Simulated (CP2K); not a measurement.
# PBE/DZVP-MOLOPT-SR-GTH (core potential) run of AuF (SMILES [F][Au])

What is the energy change on altering one bond length of AuF at PBE/DZVP-MOLOPT-SR-GTH (core potential)? 

The results are computed with CP2K 2026.2.

2 further runs of the same task are left out: 1 that didn't finish, 1 set aside as unsound or not needed.

**1. The structure to begin with**

The species is AuF (2 atoms), meant as a singlet with charge 0. As SMILES, `[F][Au]`. The shape is that of a PBE0-D4/def2-TZVP optimisation.

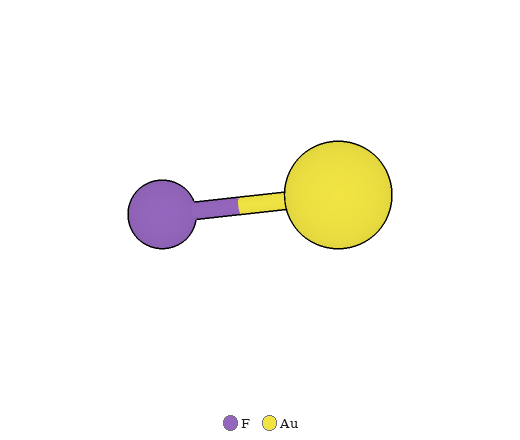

Viewed from a chosen angle; fluorine purple, gold yellow.

**2. The energy at PBE/DZVP-MOLOPT-SR-GTH (core potential)**

File molecule.xyz:

```xyz
2

F      0.839700    -0.327100     0.415300
Au    -0.810300     0.267000    -0.411300
```

File job.inp:

```
&GLOBAL
  PROJECT_NAME job
  RUN_TYPE ENERGY
  PRINT_LEVEL MEDIUM
&END GLOBAL

&FORCE_EVAL
  METHOD QS
  &DFT
    BASIS_SET_FILE_NAME BASIS_MOLOPT
    POTENTIAL_FILE_NAME GTH_POTENTIALS
    CHARGE 0
    MULTIPLICITY 1
    # Quickstep
    &QS
      METHOD GPW
      EPS_DEFAULT 1.0E-10
    &END QS
    # real-space grids
    &MGRID
      CUTOFF 400
      REL_CUTOFF 50
      NGRIDS 4
    &END MGRID
    &POISSON
      PERIODIC NONE
      POISSON_SOLVER MULTIPOLE
    &END POISSON
    &SCF
      SCF_GUESS ATOMIC
      EPS_SCF 1.0E-06
      MAX_SCF 50
      &OT ON
        MINIMIZER DIIS
        PRECONDITIONER FULL_ALL
      &END OT
      &OUTER_SCF
        EPS_SCF 1.0E-06
        MAX_SCF 8
      &END OUTER_SCF
    &END SCF
    # exchange and correlation
    &XC
      &XC_FUNCTIONAL PBE
      &END XC_FUNCTIONAL
    &END XC
    # extra output
    &PRINT
      &MOMENTS
        PERIODIC F
        REFERENCE COM
        MAX_MOMENT 1
      &END MOMENTS
      &MO_CUBES
        NLUMO 3
        NHOMO -1
        WRITE_CUBE F
      &END MO_CUBES
      &HIRSHFELD OFF
      &END HIRSHFELD
    &END PRINT
  &END DFT
  &SUBSYS
    &CELL
      ABC [angstrom] 8.7 7.6 7.8
      PERIODIC NONE
    &END CELL
    &TOPOLOGY
      COORD_FILE_NAME molecule.xyz
      COORD_FILE_FORMAT XYZ
      &CENTER_COORDINATES
      &END CENTER_COORDINATES
    &END TOPOLOGY
    &KIND F
      BASIS_SET DZVP-MOLOPT-SR-GTH-q7
      POTENTIAL GTH-PBE-q7
    &END KIND
    &KIND Au
      BASIS_SET DZVP-MOLOPT-SR-GTH-q11
      POTENTIAL GTH-PBE-q11
    &END KIND
  &END SUBSYS
&END FORCE_EVAL
```

Launch:

```console
$ OMP_NUM_THREADS=1 cp2k.psmp -i job.inp -o job.out
```

The log of the run:

```text
CP2K| version string:                                       CP2K version 2026.2
[...]
 GLOBAL| Method name                                                        CP2K
[...]
 GLOBAL| Run type                                                         ENERGY
[...]
 DFT| Spin restricted Kohn-Sham (RKS) calculation                            RKS
 DFT| Multiplicity                                                             1
[...]
 DFT| Charge                                                                   0
[...]
 FUNCTIONAL| PBE:
 QS| Method:                                                                 GPW
[...]
 QS| Density cutoff [a.u.]:                                                200.0
[...]
 QS| Relative density cutoff [a.u.]:                                        25.0
[...]
                             - Atoms:                                          2
[...]
                             - Spherical basis functions:                     38
[...]
 Number of electrons:                                                         18
[...]
     1 OT DIIS     0.15E+00    0.6     0.20613541       -56.9285273732 -5.69E+01
[...]
    27 OT DIIS     0.15E+00    0.6     0.00000068       -57.3754638581 -2.91E-11
  *** SCF run converged in    27 steps ***
[...]
  Overlap energy of the core charge distribution:               0.00000011334699
  Self energy of the core charge distribution:               -122.16577137429381
  Core Hamiltonian energy:                                     36.67721893343701
  Hartree energy:                                              37.93518172833763
  Exchange-correlation energy:                                 -9.82209325894990
  Total energy:                                               -57.37546385812207
[...]
                     Mulliken Population Analysis
 #  Atom  Element  Kind  Atomic population                           Net charge
       1     F        1          7.429273                             -0.429273
       2     Au       2         10.570727                              0.429273
 # Total charge                             18.000000                 -0.000000
[...]
  Dipole moment [Debye]
    X= -0.3180125E+01 Y=  0.1160369E+01 Z= -0.1608872E+01  Total=      3.7480825
[...]
 HOMO - LUMO gap [eV] :    1.963343
 ENERGY| Total FORCE_EVAL ( QS ) energy [hartree]            -57.375463858122075
[...]
```

Wall time 19 s (1 thread of Arm Neoverse V1, shared host); peak memory 0.48 GiB.

**3. The distorted shape, same level**

File molecule.xyz:

```xyz
2

F      1.664688    -0.624146     0.828594
Au    -0.810300     0.267000    -0.411300
```

File molecule.inp:

```
&GLOBAL
  PROJECT molecule
  RUN_TYPE ENERGY
  PRINT_LEVEL MEDIUM
&END GLOBAL
&FORCE_EVAL
  METHOD Quickstep
  &DFT
    BASIS_SET_FILE_NAME BASIS_MOLOPT
    POTENTIAL_FILE_NAME GTH_POTENTIALS
    CHARGE 0
    MULTIPLICITY 1
    &QS
      METHOD GPW
      EPS_DEFAULT 1.0E-10
    &END QS
    &MGRID
      CUTOFF 400
      REL_CUTOFF 50
      NGRIDS 4
    &END MGRID
    &POISSON
      PERIODIC NONE
      POISSON_SOLVER MULTIPOLE
    &END POISSON
    &SCF
      SCF_GUESS ATOMIC
      EPS_SCF 1.0E-06
      MAX_SCF 40
      &OT ON
        MINIMIZER CG
        PRECONDITIONER FULL_SINGLE_INVERSE
        LINESEARCH 3PNT
      &END OT
      &OUTER_SCF
        EPS_SCF 1.0E-06
        MAX_SCF 10
      &END OUTER_SCF
    &END SCF
    &XC
      &XC_FUNCTIONAL PBE
      &END XC_FUNCTIONAL
    &END XC
    &PRINT
      &MOMENTS
        PERIODIC F
        REFERENCE COM
        MAX_MOMENT 1
      &END MOMENTS
      &MO_CUBES
        NLUMO 1
        NHOMO -1
        WRITE_CUBE F
      &END MO_CUBES
      &HIRSHFELD OFF
      &END HIRSHFELD
    &END PRINT
  &END DFT
  &SUBSYS
    &CELL
      ABC [angstrom] 9.5 7.9 8.2
      PERIODIC NONE
    &END CELL
    &TOPOLOGY
      COORD_FILE_NAME molecule.xyz
      COORD_FILE_FORMAT XYZ
      &CENTER_COORDINATES
      &END CENTER_COORDINATES
    &END TOPOLOGY
    &KIND F
      BASIS_SET DZVP-MOLOPT-SR-GTH-q7
      POTENTIAL GTH-PBE-q7
    &END KIND
    &KIND Au
      BASIS_SET DZVP-MOLOPT-SR-GTH-q11
      POTENTIAL GTH-PBE-q11
    &END KIND
  &END SUBSYS
&END FORCE_EVAL
```

Launch:

```console
$ OMP_NUM_THREADS=1 cp2k.psmp -i molecule.inp > molecule.out 2>&1
```

The log of the run:

```text
CP2K| version string:                                       CP2K version 2026.2
[...]
 GLOBAL| Method name                                                        CP2K
[...]
 GLOBAL| Run type                                                         ENERGY
[...]
 DFT| Spin restricted Kohn-Sham (RKS) calculation                            RKS
 DFT| Multiplicity                                                             1
[...]
 DFT| Charge                                                                   0
[...]
 FUNCTIONAL| PBE:
 QS| Method:                                                                 GPW
[...]
 QS| Density cutoff [a.u.]:                                                200.0
[...]
 QS| Relative density cutoff [a.u.]:                                        25.0
[...]
                             - Atoms:                                          2
[...]
                             - Spherical basis functions:                     38
[...]
 Number of electrons:                                                         18
[...]
     1 OT CG       0.64E-01    0.7     0.15845381       -56.8942177237 -5.69E+01
[...]
    28 OT CG       0.14E+00    0.7     0.00000095       -57.3105847796 -9.83E-11
  *** SCF run converged in    28 steps ***
[...]
  Overlap energy of the core charge distribution:               0.00000000000000
  Self energy of the core charge distribution:               -122.16577137429381
  Core Hamiltonian energy:                                     36.64159162329290
  Hartree energy:                                              37.96875387082530
  Exchange-correlation energy:                                 -9.75515889943239
  Total energy:                                               -57.31058477960799
[...]
                     Mulliken Population Analysis
 #  Atom  Element  Kind  Atomic population                           Net charge
       1     F        1          7.384571                             -0.384571
       2     Au       2         10.615429                              0.384571
 # Total charge                             18.000000                  0.000000
[...]
  Dipole moment [Debye]
    X= -0.4929130E+01 Y=  0.1792680E+01 Z= -0.2488201E+01  Total=      5.8052710
[...]
 HOMO - LUMO gap [eV] :    0.223386
 ENERGY| Total FORCE_EVAL ( QS ) energy [hartree]            -57.310584779607986
[...]
```

Wall time 48 s (1 thread of Arm Neoverse V1, shared host); peak memory 0.54 GiB.

**4. Outcome**

Level: PBE/DZVP-MOLOPT-SR-GTH (core potential).

```
                                                          quantity         value
                                         first shape: total energy  -57.37546 Eh
                                        first shape: dipole moment        3.75 D
                                          first shape: HOMO energy      -6.98 eV
                                          first shape: LUMO energy      -5.01 eV
                                        first shape: HOMO–LUMO gap       1.96 eV
                                     distorted shape: total energy  -57.31058 Eh
                                    distorted shape: dipole moment        5.81 D
                                      distorted shape: HOMO energy      -6.66 eV
                                      distorted shape: LUMO energy      -6.43 eV
                                    distorted shape: HOMO–LUMO gap       0.22 eV
energy change with the F1–Au2 bond stretched from 1.939 to 2.908 Å      1.765 eV
```

One bond (distorted shape) is far stretched, which a spin-restricted single reference describes badly; a broken-symmetry solution may lie lower. With the F1–Au2 bond stretched from 1.939 to 2.908 Å the energy rises by 1.77 eV (170 kJ/mol). The first shape isn't relaxed at this level, so the change isn't measured from a minimum. A restricted reference can't describe the breaking bond well at this length.
